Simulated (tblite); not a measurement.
Geometry relaxation, with input and output: C₆H₁₄AlFS (part 1 of 4)

The run: geometry relaxation of C₆H₁₄AlFS. Method and program: GFN2-xTB geometry optimisation, gas phase (tblite 0.8.0).

It belongs to a series of runs on one base structure; here: CH2 inserted into a C-F bond.

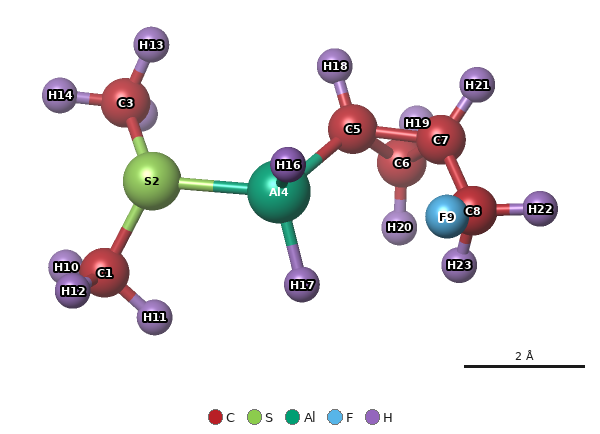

Figure 1. The input geometry (ball-and-stick view, seen at a tilt; atoms are numbered from 1 in the order of the input). Sticks mark near contacts. Bond lengths as drawn: Al–C 1.96 Å, Al–H 1.59 to 1.61 Å, Al–S 2.20 Å, C–C 1.49 to 1.51 Å, C–F 1.37 Å, C–H 1.09 to 1.14 Å and C–S 1.75 to 1.77 Å.

Input:
```
{"job": {"kind": "relax", "xc": "GFN2-xTB", "basis": "xTB"}, "charge": 0, "multiplicity": 1}
C      2.966400    -1.755400     0.302300
S      2.291900    -0.225500    -0.277400
C      2.821000     1.186900     0.616600
Al     0.165400    -0.313400    -0.815400
C     -1.012800     0.963800     0.085700
C     -1.893600     0.616800     1.231000
C     -2.498000     0.867500    -0.134000
C     -3.108100    -0.372600    -0.726300
F     -2.664400    -0.680300    -1.989400
H      3.601800    -1.597000     1.175200
H      2.068700    -2.417800     0.520100
H      3.493800    -2.222600    -0.557100
H      2.467200     2.146200     0.189200
H      3.930100     1.223000     0.588800
H      2.545300     1.167400     1.702900
H      0.073100    -0.064200    -2.387400
H     -0.339900    -1.817400    -0.542900
H     -0.629800     2.007400     0.107300
H     -2.112000     1.407000     2.000800
H     -1.940300    -0.429200     1.616400
H     -3.036200     1.819700    -0.298400
H     -4.232800    -0.267800    -0.828400
H     -2.961600    -1.215300    -0.023500
```

The first line tells a small driver script what to run in tblite; the rest is the geometry in Å.

Run as:
```bash
OMP_NUM_THREADS=1 python <driver script> task.json out
```

The program's output:
```
step      E/eV     max force
  0    -787.89934    4.085
  1    -788.42235    3.037
  2    -788.80066    1.516
  3    -788.95759    0.914
  4    -789.08354    0.657
  5    -789.13739    0.454
  6    -789.17269    0.440
  7    -789.20654    0.378
  8    -789.23721    0.400
  9    -789.26533    0.415
 10    -789.29753    0.424
 11    -789.33404    0.391
 12    -789.37060    0.410
 13    -789.40786    0.393
 14    -789.44308    0.382
 15    -789.46846    0.351
 16    -789.48375    0.293
 17    -789.49397    0.247
 18    -789.50271    0.189
 19    -789.51002    0.177
 20    -789.51524    0.222
 21    -789.52010    0.197
 22    -789.52635    0.187
 23    -789.53362    0.200
 24    -789.54021    0.172
 25    -789.54538    0.192
 26    -789.54991    0.136
 27    -789.55457    0.133
 28    -789.55918    0.142
 29    -789.56306    0.140
 30    -789.56636    0.116
 31    -789.56957    0.122
 32    -789.57297    0.126
 33    -789.57654    0.188
 34    -789.58045    0.175
 35    -789.58488    0.157
 36    -789.58968    0.157
 37    -789.59418    0.144
 38    -789.59876    0.163
 39    -789.60317    0.152
 40    -789.60780    0.175
 41    -789.61250    0.172
 42    -789.61722    0.191
 43    -789.62151    0.160
 44    -789.62505    0.118
 45    -789.62805    0.128
 46    -789.63103    0.133
 47    -789.63381    0.135
 48    -789.63603    0.106
 49    -789.63797    0.100
 50    -789.64028    0.172
 51    -789.64350    0.195
 52    -789.64848    0.191
 53    -789.65303    0.174
 54    -789.65609    0.153
 55    -789.65932    0.167
 56    -789.66364    0.190
 57    -789.66857    0.193
 58    -789.67464    0.222
 59    -789.68137    0.201
 60    -789.69013    0.200
 61    -789.69995    0.236
 62    -789.71044    0.278
 63    -789.71607    0.255
 64    -789.72202    0.168
 65    -789.72540    0.143
 66    -789.72914    0.129
 67    -789.73077    0.115
 68    -789.73328    0.095
 69    -789.73466    0.069
 70    -789.73547    0.058
 71    -789.73601    0.049
 72    -789.73656    0.049
 73    -789.73702    0.048
 74    -789.73746    0.043
 75    -789.73796    0.047
 76    -789.73863    0.058
 77    -789.73947    0.064
 78    -789.74035    0.071
 79    -789.74115    0.058
 80    -789.74196    0.053
 81    -789.74289    0.059
 82    -789.74390    0.079
 83    -789.74493    0.070
 84    -789.74608    0.071
 85    -789.74766    0.083
 86    -789.74990    0.108
 87    -789.75281    0.121
 88    -789.75538    0.102
 89    -789.75738    0.078
 90    -789.75880    0.097
 91    -789.76060    0.096
 92    -789.76253    0.099
 93    -789.76388    0.082
 94    -789.76499    0.083
 95    -789.76631    0.070
 96    -789.76775    0.082
 97    -789.76905    0.076
 98    -789.77004    0.075
 99    -789.77082    0.125
100    -789.77181    0.074
101    -789.77321    0.064
102    -789.77430    0.064
103    -789.77594    0.093
104    -789.77751    0.093
105    -789.77906    0.072
106    -789.78032    0.072
107    -789.78128    0.068
108    -789.78204    0.056
109    -789.78273    0.073
110    -789.78356    0.075
111    -789.78476    0.084
112    -789.78701    0.107
113    -789.78856    0.112
114    -789.79073    0.087
115    -789.79302    0.083
116    -789.79561    0.102
117    -789.79849    0.135
118    -789.79772    0.288
119    -789.80423    0.141
120    -789.80706    0.128
121    -789.81456    0.109
122    -789.81735    0.139
123    -789.82224    0.141
124    -789.82589    0.216
125    -789.82929    0.141
126    -789.83201    0.106
127    -789.83456    0.101
128    -789.83618    0.091
129    -789.83826    0.078
130    -789.83994    0.087
131    -789.84245    0.112
132    -789.84497    0.088
133    -789.84714    0.083
134    -789.84880    0.083
135    -789.84990    0.102
136    -789.85097    0.103
137    -789.85210    0.085
138    -789.85341    0.077
139    -789.85420    0.077
140    -789.85530    0.086
141    -789.85649    0.081
142    -789.85818    0.064
143    -789.85979    0.063
144    -789.86109    0.068
145    -789.86222    0.072
146    -789.86359    0.073
147    -789.86547    0.089
148    -789.86764    0.134
149    -789.87030    0.118
150    -789.87344    0.134
151    -789.87654    0.143
152    -789.87968    0.138
153    -789.88323    0.156
154    -789.88577    0.133
155    -789.88739    0.100
156    -789.88843    0.115
157    -789.89022    0.107
158    -789.89264    0.103
159    -789.89589    0.090
160    -789.90008    0.129
161    -789.90434    0.155
162    -789.90765    0.120
163    -789.90967    0.119
164    -789.90871    0.253
165    -789.91133    0.057
166    -789.91179    0.050
167    -789.91286    0.054
168    -789.91342    0.063
169    -789.91451    0.079
170    -789.91563    0.091
171    -789.91732    0.096
172    -789.91973    0.120
173    -789.92257    0.140
174    -789.92488    0.104
175    -789.92606    0.134
176    -789.92827    0.089
177    -789.93012    0.103
178    -789.93338    0.106
179    -789.93534    0.100
180    -789.93676    0.086
181    -789.93797    0.095
182    -789.93900    0.079
183    -789.93998    0.073
184    -789.94093    0.063
185    -789.94196    0.084
186    -789.94280    0.080
187    -789.94349    0.049
188    -789.94404    0.055
189    -789.94449    0.055
190    -789.94493    0.069
191    -789.94536    0.038
192    -789.94574    0.031
193    -789.94611    0.042
194    -789.94647    0.052
195    -789.94676    0.042
196    -789.94693    0.027
197    -789.94705    0.023
198    -789.94714    0.019
199    -789.94728    0.017
200    -789.94734    0.017
201    -789.94744    0.020
202    -789.94753    0.021
203    -789.94762    0.019
204    -789.94769    0.020
205    -789.94776    0.017
206    -789.94783    0.020
207    -789.94793    0.019
208    -789.94802    0.019
209    -789.94811    0.018
210    -789.94819    0.016
211    -789.94827    0.019
212    -789.94836    0.018
213    -789.94846    0.020
214    -789.94856    0.020
215    -789.94866    0.016
216    -789.94874    0.017
217    -789.94881    0.021
218    -789.94887    0.024
219    -789.94894    0.022
220    -789.94902    0.018
221    -789.94911    0.023
222    -789.94918    0.022
223    -789.94925    0.019
224    -789.94931    0.016
225    -789.94936    0.016
226    -789.94939    0.014
227    -789.94941    0.013
228    -789.94945    0.010
```

Trajectory as extended XYZ (Å, eV, eV/Å), 36 of the 229 frames kept, from step=0 to step=228:
```
23
Properties=species:S:1:pos:R:3:forces:R:3 step=0 energy=-787.89934
C     2.9664   -1.7554    0.3023   -0.3540  -1.6550   0.3010
S     2.2919   -0.2255   -0.2774    0.2890   0.4510  -1.7260
C     2.8210    1.1869    0.6166    1.5040   1.4450   2.1280
Al    0.1654   -0.3134   -0.8154   -3.5420  -1.1750  -1.6610
C    -1.0128    0.9638    0.0857    1.1330   0.5020   0.0570
C    -1.8936    0.6168    1.2310   -1.0330   0.7490   1.1510
C    -2.4980    0.8675   -0.1340   -0.0190   0.0260   0.5200
C    -3.1081   -0.3726   -0.7263   -1.3480   0.1530   0.0720
F    -2.6644   -0.6803   -1.9894    0.2320  -0.0930   0.3380
H     3.6018   -1.5970    1.1752   -0.1370  -0.2530  -0.2420
H     2.0687   -2.4178    0.5201    1.0700   0.6500   0.0440
H     3.4938   -2.2226   -0.5571   -0.0540   0.3640   0.7380
H     2.4672    2.1462    0.1892   -0.1210  -0.8980  -0.0360
H     3.9301    1.2230    0.5888   -0.4670   0.0320  -0.0550
H     2.5453    1.1674    1.7029   -0.0210  -0.0490  -0.8620
H     0.0731   -0.0642   -2.3874    0.7630   0.1700   0.3170
H    -0.3399   -1.8174   -0.5429    0.7190   0.1300   0.3570
H    -0.6298    2.0074    0.1073   -0.5000  -0.0820   0.0940
H    -2.1120    1.4070    2.0008    0.3050  -0.9550  -0.5630
H    -1.9403   -0.4292    1.6164    0.1630   1.0480  -0.2960
H    -3.0362    1.8197   -0.2984    0.2080  -0.7040   0.0810
H    -4.2328   -0.2678   -0.8284    0.8620   0.1040   0.0090
H    -2.9616   -1.2153   -0.0235    0.3470   0.0410  -0.7630
23
Properties=species:S:1:pos:R:3:forces:R:3 step=7 energy=-789.20654
C     2.9414   -1.7417    0.2899    0.0830  -0.2510   0.0790
S     2.3242   -0.1739   -0.4241   -0.2260  -0.1050  -0.1090
C     2.8841    1.1857    0.6627    0.0630   0.1460   0.0920
Al   -0.2116   -0.4334   -1.0055    0.3060  -0.1140  -0.0550
C    -1.0010    0.9853    0.1278   -0.1040  -0.0280  -0.0680
C    -1.9226    0.6736    1.2764   -0.1110   0.0100   0.0360
C    -2.5097    0.8666   -0.0864   -0.1920   0.0220   0.2550
C    -3.1281   -0.3606   -0.7062    0.0840   0.0750   0.0360
F    -2.5763   -0.6595   -1.9512    0.2980   0.1880   0.1380
H     3.5789   -1.6027    1.1576   -0.0900   0.3050  -0.0460
H     2.1055   -2.3903    0.5601    0.0070   0.2390  -0.0820
H     3.5233   -2.2230   -0.4958   -0.0700   0.0470   0.0520
H     2.4561    2.0716    0.1937    0.0720  -0.0850   0.0410
H     3.9735    1.2503    0.6241   -0.2130  -0.0880   0.0590
H     2.5260    1.1316    1.6921    0.0250  -0.2640  -0.2330
H     0.1912   -0.0360   -2.4475   -0.0310  -0.1060  -0.0660
H    -0.2551   -1.9122   -0.4693   -0.0260   0.0430  -0.0820
H    -0.6931    2.0366    0.1203   -0.0070  -0.0470  -0.0480
H    -2.1080    1.4101    2.0506    0.0600  -0.0600  -0.0970
H    -1.9226   -0.3541    1.6271   -0.0040   0.1490   0.1410
H    -3.0458    1.7848   -0.2946   -0.0980  -0.0130   0.0680
H    -4.2123   -0.2312   -0.8431    0.2280  -0.1030  -0.1150
H    -2.9227   -1.2508   -0.1027   -0.0520   0.0420   0.0050
23
Properties=species:S:1:pos:R:3:forces:R:3 step=13 energy=-789.40786
C     2.9312   -1.7085    0.2826   -0.1810   0.1720  -0.0690
S     2.2624   -0.1867   -0.5044    0.3490   0.1010   0.0450
C     2.8657    1.1353    0.6312   -0.0890  -0.1500   0.0080
Al   -0.2098   -0.4751   -1.0672   -0.2500   0.2890   0.0910
C    -1.0645    0.9623    0.1098    0.0880   0.0490   0.0180
C    -1.9354    0.6990    1.3180    0.2280  -0.0020   0.2020
C    -2.5820    0.8816   -0.0007    0.2050   0.0460  -0.1040
C    -3.0778   -0.3410   -0.6828   -0.1300  -0.1850  -0.1930
F    -2.3236   -0.5329   -1.8493    0.1620  -0.1610  -0.0990
H     3.5320   -1.4248    1.1454   -0.1330  -0.1000  -0.1790
H     2.0708   -2.3133    0.5671    0.1880  -0.0190   0.0550
H     3.5317   -2.2296   -0.4653   -0.1030   0.1210   0.2050
H     2.4648    2.0526    0.2059   -0.0070  -0.0700   0.1820
H     3.9564    1.1916    0.6504   -0.2260  -0.1940  -0.1750
H     2.4865    0.9536    1.6360   -0.0470   0.1140  -0.1660
H     0.2284   -0.1016   -2.5325   -0.0500  -0.1310   0.1600
H    -0.2338   -1.9563   -0.4939    0.0040   0.1230  -0.1210
H    -0.7284    2.0061    0.0915    0.0580  -0.0380  -0.0410
H    -2.0731    1.4502    2.0752    0.0730   0.2890   0.0900
H    -1.9269   -0.2926    1.7341   -0.0550  -0.2780   0.0420
H    -3.1338    1.7807   -0.2284   -0.1090   0.1210   0.1350
H    -4.1297   -0.2725   -0.9566   -0.0740  -0.0200  -0.2830
H    -2.9160   -1.2510   -0.1102    0.1000  -0.0790   0.1970
23
Properties=species:S:1:pos:R:3:forces:R:3 step=20 energy=-789.51524
C     2.8981   -1.6665    0.2729   -0.0300   0.0060  -0.0190
S     2.2698   -0.1774   -0.5795   -0.0110   0.0240   0.1000
C     2.8290    1.0935    0.6103   -0.0390   0.0250   0.0050
Al   -0.2405   -0.4448   -1.0752   -0.0270  -0.0030   0.0170
C    -1.0718    0.9744    0.1282    0.1060  -0.0080  -0.0420
C    -1.9181    0.7067    1.3526    0.0690   0.0240  -0.0610
C    -2.5906    0.8802    0.0319    0.1620   0.0210  -0.1510
C    -3.0437   -0.3510   -0.6940    0.0000  -0.0310   0.0010
F    -2.1985   -0.5539   -1.8075    0.0730  -0.0720   0.1060
H     3.4906   -1.3621    1.1273   -0.0160   0.0190  -0.0040
H     2.0649   -2.2856    0.5874   -0.0730   0.0100  -0.0070
H     3.5178   -2.2104   -0.4312   -0.0020  -0.0310  -0.0290
H     2.4554    2.0448    0.2545   -0.0510   0.0570  -0.0700
H     3.9143    1.1104    0.6208    0.0070  -0.0310  -0.0210
H     2.4396    0.8991    1.6028   -0.0760  -0.0780   0.0080
H     0.2229   -0.1542   -2.5307   -0.0210   0.0750  -0.0570
H    -0.2338   -1.9233   -0.5354   -0.0270   0.0060   0.0540
H    -0.7126    2.0095    0.0810   -0.0580   0.0160   0.1110
H    -2.0256    1.5005    2.0798   -0.0400  -0.0370   0.0490
H    -1.9307   -0.2872    1.7820    0.0780   0.0360   0.0020
H    -3.1738    1.7760   -0.1477   -0.0100  -0.0430   0.0040
H    -4.0606   -0.3042   -1.0875    0.0050   0.0450  -0.0120
H    -2.9069   -1.2473   -0.0869   -0.0190  -0.0300   0.0170
23
Properties=species:S:1:pos:R:3:forces:R:3 step=26 energy=-789.54991
C     2.8727   -1.6604    0.2670   -0.0480   0.0630  -0.0110
S     2.2416   -0.1754   -0.5872   -0.0010   0.0090  -0.1210
C     2.7920    1.0931    0.6045   -0.0510  -0.0790  -0.0440
Al   -0.2344   -0.4328   -1.0819    0.0160  -0.0010   0.0310
C    -1.0285    1.0039    0.1292   -0.0600   0.0040   0.0340
C    -1.8813    0.7108    1.3433   -0.0150  -0.0550   0.0000
C    -2.5424    0.8766    0.0119   -0.0600  -0.0740   0.0910
C    -3.0068   -0.3687   -0.6960    0.0390   0.0320   0.0410
F    -2.1273   -0.6438   -1.7649    0.0240   0.0490   0.0780
H     3.4629   -1.3486    1.1190    0.0160   0.0050   0.0310
H     2.0310   -2.2628    0.5853   -0.0690  -0.0830   0.0070
H     3.4932   -2.2108   -0.4314   -0.0370  -0.0290  -0.0290
H     2.4316    2.0530    0.2559   -0.0390  -0.0040  -0.0380
H     3.8754    1.0790    0.6114    0.0690   0.0750   0.0510
H     2.3905    0.8701    1.5840   -0.0630   0.0330   0.0970
H     0.1986   -0.1211   -2.5534   -0.0020   0.0190   0.0330
H    -0.2550   -1.9099   -0.5104    0.0490   0.0570   0.0210
H    -0.7077    2.0499    0.1352    0.0410   0.0260  -0.0900
H    -2.0255    1.4921    2.0811    0.0190  -0.0110  -0.0540
H    -1.8801   -0.2776    1.7821    0.0760  -0.0690  -0.0580
H    -3.1680    1.7522   -0.1311    0.0820  -0.0450  -0.0990
H    -4.0041   -0.2857   -1.1364    0.0680   0.0090   0.0300
H    -2.9333   -1.2563   -0.0613   -0.0530   0.0680   0.0010
23
Properties=species:S:1:pos:R:3:forces:R:3 step=33 energy=-789.57654
C     2.8271   -1.6602    0.2561    0.0060  -0.0130  -0.0150
S     2.2414   -0.1748   -0.6241    0.0470   0.0190   0.0360
C     2.7469    1.0831    0.5970   -0.0060   0.0590   0.0280
Al   -0.2156   -0.4094   -1.0640    0.1410  -0.0500  -0.1140
C    -0.9997    1.0231    0.1322    0.0010   0.0200   0.0150
C    -1.8458    0.6977    1.3420    0.0760   0.0350   0.0150
C    -2.5070    0.8646    0.0145   -0.1080  -0.0470   0.1110
C    -2.9728   -0.3802   -0.6795   -0.0530   0.0040  -0.0700
F    -2.0568   -0.6941   -1.6971   -0.0040  -0.0770  -0.0790
H     3.4221   -1.3408    1.1050   -0.0200  -0.0630  -0.0340
H     1.9797   -2.2589    0.5798   -0.0070   0.0500  -0.0300
H     3.4401   -2.2229   -0.4413   -0.0280  -0.0450   0.0410
H     2.3861    2.0407    0.2388   -0.0250  -0.0100  -0.0200
H     3.8332    1.0918    0.6398   -0.0440   0.0220   0.0160
H     2.3233    0.8673    1.5731   -0.0530  -0.0180  -0.0540
H     0.1790   -0.0805   -2.5514    0.0010  -0.0100   0.0720
H    -0.2306   -1.8722   -0.4678    0.0850  -0.0210   0.0480
H    -0.7012    2.0745    0.1253    0.0240   0.0570  -0.0290
H    -2.0127    1.4689    2.0831    0.0460  -0.0450   0.0470
H    -1.7920   -0.3042    1.7536   -0.0430   0.0730  -0.0290
H    -3.1329    1.7317   -0.1588    0.0160   0.0350   0.0610
H    -3.9369   -0.2630   -1.1753   -0.0640  -0.0110   0.0020
H    -2.9797   -1.2550   -0.0251    0.0110   0.0350  -0.0180
```

The GFN2-xTB geometry optimisation behind this (23 atoms in its input) took 2.1 s of wall time on one thread of Arm Neoverse V2, with a peak memory of 0.18 GiB. The host was shared with other jobs.
